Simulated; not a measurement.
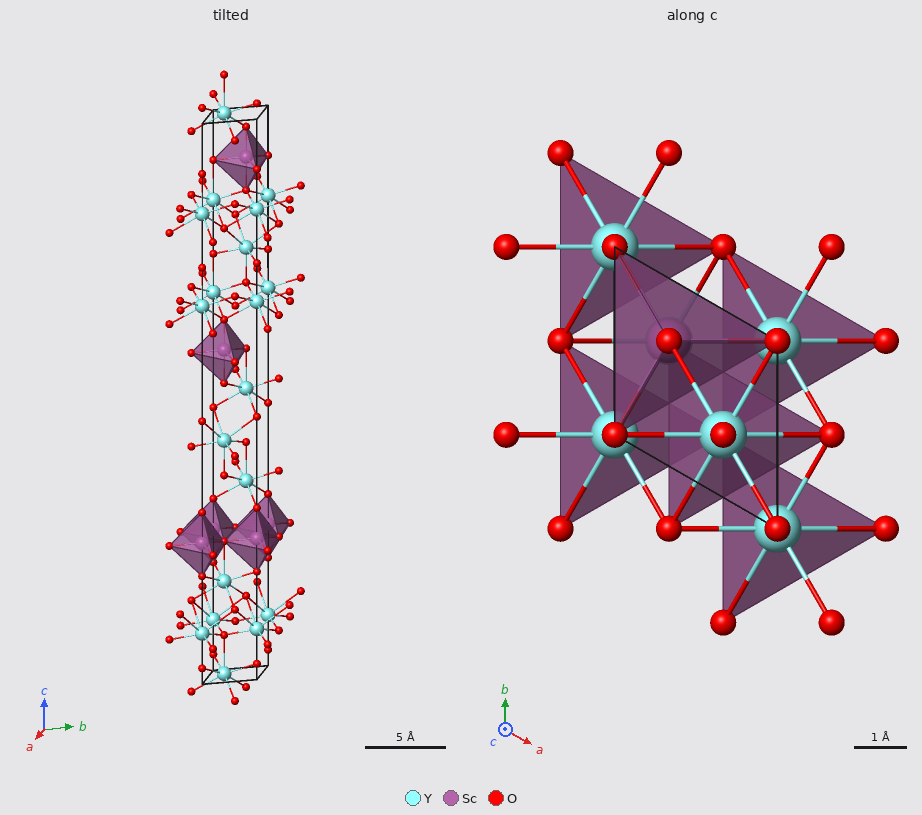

Polyhedral representation of a periodic structure, projected slightly off an axis and along the c axis. The parallelepiped is the conventional unit cell. Some neighbours outside the box are added.

Y$_{3}$ScO$_{6}$, space group R3m (No. 160), a = 3.634 Å, b = 3.634 Å, c = 36.328 Å, α = 90.00°, β = 90.00°, γ = 120.00°. Provenance: a structure type filled with these elements by a generator (whether the compound takes this form wasn't checked). Earlier steps of the study, as a rule a relaxation of our own, may have changed the cell and positions, so they can lie some per cent off the listed ones. It was run through an electronic-structure code as a DFT input.

This one geometry was computed with an electronic-structure code (DFT, plane waves, PAW) at three levels of theory: r2SCAN, PBE and PBEsol.

Question: Which level gives the highest pressure at this volume, and what does that say about its equilibrium volume?

Answer: Highest: PBE (0.0 GPa), which points to the largest equilibrium volume. Lowest, with the smallest volume: PBEsol (-5.1 GPa). Levels within 0.5 GPa of each other can't be told apart.

Question: How does the band gap change with the level of theory?

Answer: PBEsol: a gap of 2.93 eV, indirect; PBE: a gap of 2.98 eV, indirect; r2SCAN: a gap of 3.39 eV, indirect.

Question: Collect the results in a table.

Answer:
| level | cutoff (eV) | k-mesh of the run's cell | gap (eV) | pressure (GPa) |
| --- | --- | --- | --- | --- |
| r2SCAN | 500 | 6×6×6 | 3.39 | -2.4 |
| PBE | 420 | 6×6×6 | 2.98 | 0.0 |
| PBEsol | 420 | 6×6×6 | 2.93 | -5.1 |

Gaps are taken on the k-mesh, the band path or extra points of each run.

Wall time of the runs with 10 atoms in the input: PBE single point, 62 s; PBEsol single point, 67 s; r2SCAN single point, 91 s. They ran on 4 threads of Arm Neoverse V2. Launch command: `dft run input.yaml --threads 4 --pin off --max-ram 8192MiB --backend cpu --events-out ev --progress --plain --runs-dir out`. This isn't a like-for-like benchmark. The hosts were shared, and the program was a development build.
